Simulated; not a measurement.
A series of calculations on SiPH6F

## 1. Relaxation

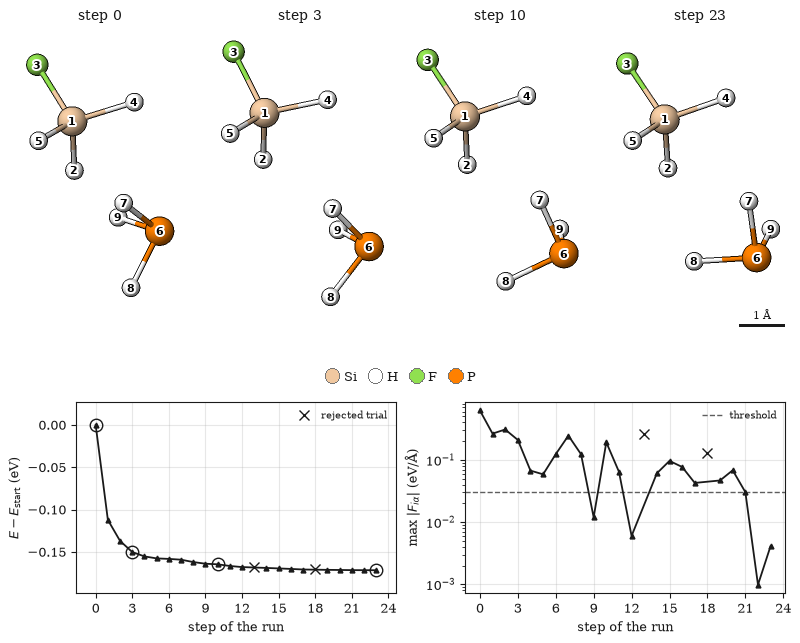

Frames of a relaxation of SiPH6F, marked on the history of the run. A ball-and-stick model, seen from a free direction.

The run was meant to prepare an end point of a later path (reaction) calculation, from a guessed geometry; whether the relaxed structure still is that end point isn't judged here.

Computed with an electronic-structure code, RKS PBE/def2-SVP.

Input file:
```yaml
crystal:
  periodic: [false, false, false]
  atoms:
    - { symbol: Si, position_ang: [0.266915, -0.020398, -0.055721] }
    - { symbol: H, position_ang: [0.422235, 0.081115, 1.406375] }
    - { symbol: F, position_ang: [1.75498, 0.046493, -0.746767] }
    - { symbol: H, position_ang: [-0.544374, 1.135273, -0.558647] }
    - { symbol: H, position_ang: [-0.367076, -1.3331, -0.404101] }
    - { symbol: P, position_ang: [-2.81322, 0.239767, 1.34098] }
    - { symbol: H, position_ang: [-2.79317, -0.670736, 0.223756] }
    - { symbol: H, position_ang: [-3.197005, -0.817778, 2.244166] }
    - { symbol: H, position_ang: [-1.431086, 0.027262, 1.639958] }
basis:
  gaussian: { orbitals: def2-SVP }
hamiltonian:
  xc: pbe
relax:
  f_tol: 0.03
  max_steps: 50
```

Command:
```bash
dft run input.yaml --threads 2 --pin off --max-ram 3072MiB --backend cpu --events-out ev --progress --plain --runs-dir out
```

What happens along the run?

Answer. The atom that moves furthest after the best rigid fit is H9 (1.22 Å). Largest moves by element: H 1.22 Å, P 0.67 Å, F 0.23 Å, Si 0.18 Å. Some distances before and after: Si1–H2 1.474 → 1.500 Å, P6–H9 1.430 → 1.442 Å. After 21 accepted moves (23 points after the start) the energy has fallen by 0.172 eV. The largest force component goes from 0.62 to 0.0041 eV/Å. The line search rejected the trial steps at points 13, 18 of the run, counted from 0. The forces were under the threshold at step 9 (counted from 0), but the run went on from there. From step 0 to 3: H9 moves most (0.53 Å), energy −0.150 eV. From step 3 to 10: H8 moves most (0.69 Å), energy −0.014 eV. From step 10 to 23: H8 moves most (0.56 Å), energy −0.007 eV.

## 2. Relaxation

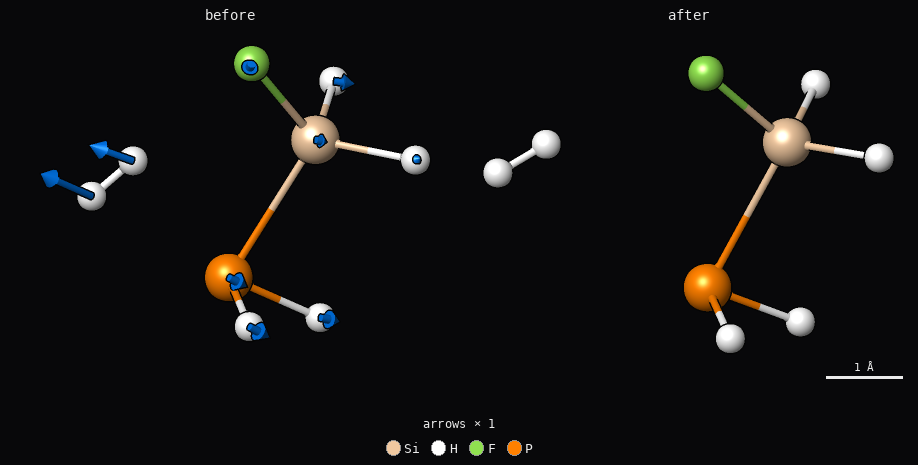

The structure of SiPH$_{6}$F before (left) and after (right) a relaxation, at one scale. The blue arrows give the displacements, at their true length.

Style: ball-and-stick. Shown at a tilt.

The run was meant to prepare an end point of a later path (reaction) calculation, from a guessed geometry; whether the relaxed structure still is that end point isn't judged here.

These are results of RKS PBE/def2-SVP, not measurements.

Input
```yaml
crystal:
  periodic: [false, false, false]
  atoms:
    - { symbol: Si, position_ang: [-0.578722, -0.092618, -0.370063] }
    - { symbol: H, position_ang: [0.06952, 0.172113, 2.211986] }
    - { symbol: F, position_ang: [0.892741, 0.026247, 0.36776] }
    - { symbol: H, position_ang: [-0.665124, 1.056452, -1.336977] }
    - { symbol: H, position_ang: [-0.558356, -1.386701, -1.13868] }
    - { symbol: P, position_ang: [-2.259231, 0.109566, 1.046665] }
    - { symbol: H, position_ang: [-3.158033, -0.283927, -0.021968] }
    - { symbol: H, position_ang: [-2.125503, -1.243467, 1.529971] }
    - { symbol: H, position_ang: [-0.319093, 0.330235, 2.801306] }
basis:
  gaussian: { orbitals: def2-SVP }
hamiltonian:
  xc: pbe
relax:
  f_tol: 0.03
  max_steps: 50
```

Launched with:
```bash
dft run input.yaml --threads 2 --pin off --max-ram 3072MiB --backend cpu --events-out ev --progress --plain --runs-dir out
```

Question: What changed between the two?

Answer: H9 moves most after the best rigid fit: 1.01 Å. By element the largest moves are H 1.01 Å, P 0.36 Å, F 0.29 Å, Si 0.20 Å. Some distances before and after: Si1–P6 2.207 → 2.272 Å, H2–H9 0.723 → 0.769 Å, P6–H7 1.451 → 1.445 Å. Bond angles that change, for instance: F3–Si1–P6 112.7° → 108.2°. Over 10 geometry steps the energy falls by 24.9 kJ/mol. The largest force component goes from 1.6 to 0.023 eV/Å. The run took 14 s on 2 threads of Arm Neoverse V1 (shared host), peak memory 0.14 GiB.

## 3. Path

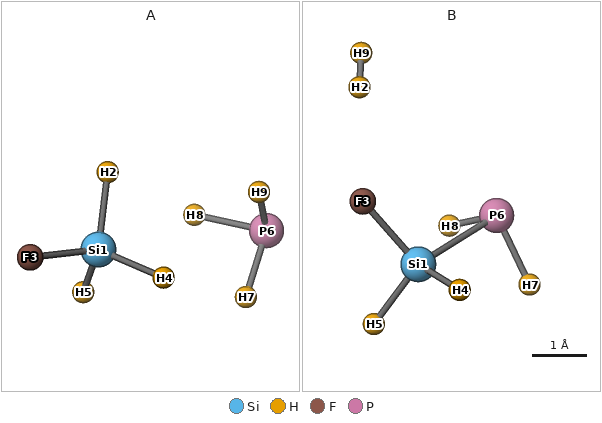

The two relaxed end points of a path for SiPH₆F, made up at the start of SiH3F and PH3. Style: ball-and-stick. Shown from a free direction.

Level of theory: RKS PBE/def2-SVP.

Run with 5 movable images; climbing image; force threshold 0.05 eV/Å; iteration limit 60.

Start:
```xyz
9

Si    0.3986   -0.1493   -0.0846
H     0.5822   -0.0313    1.3999
F     1.8784   -0.1640   -0.7914
H    -0.3685    1.0269   -0.6132
H    -0.3038   -1.4304   -0.4263
P    -3.2598   -0.1266    1.6597
H    -3.0636   -0.1237    0.2319
H    -2.3136   -1.1972    1.8504
H    -2.2517    0.8834    1.8636
```

End:
```xyz
9

Si   -0.6039   -0.3010   -0.5084
H     0.3176    0.7918    2.7459
F     0.6514    0.2291    0.4188
H    -0.6574    0.5345   -1.7577
H    -0.3194   -1.7354   -0.8588
P    -2.5317    0.0294    0.6483
H    -3.2749   -0.5744   -0.4341
H    -2.4136   -1.2198    1.3579
H     0.1301    0.9337    3.4780
```

> Predict the minimum-energy path and its barrier.

The two ends have nearly the same energy, and the highest point, image 3, lies 2.05 eV above the start. Image 5 lies below both ends, at −0.01 eV, which points to an intermediate minimum that so few images don't resolve. Breaking: P6–H9 (1.44 → 1.98 at the top → 3.99 Å), Si1–H2 (1.50 → 1.75 at the top → 3.55 Å). Forming: H2–H9 (3.01 → 0.98 at the top → 0.77 Å), Si1–P6 (4.05 → 2.53 at the top → 2.27 Å). The band is converged.

Energies of the converged images:

```tsv
image	path (Å)	E (eV)
0	0.00	0.000
1	2.31	0.012
2	4.61	0.011
3	6.92	2.046
4	9.45	0.007
5	11.98	-0.008
6	14.53	-0.002
```

The geometry at the top of the path:

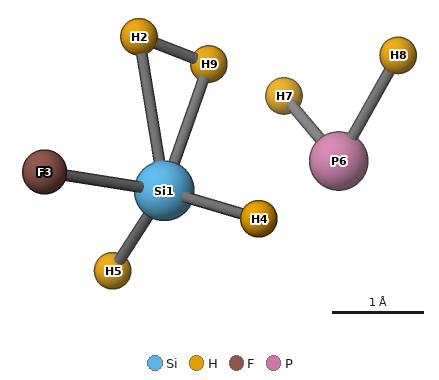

Limits of the set-up: the start holds two separate molecules, 3.0 Å apart at their closest, whose relative position is a soft coordinate and is computed without a dispersion correction.
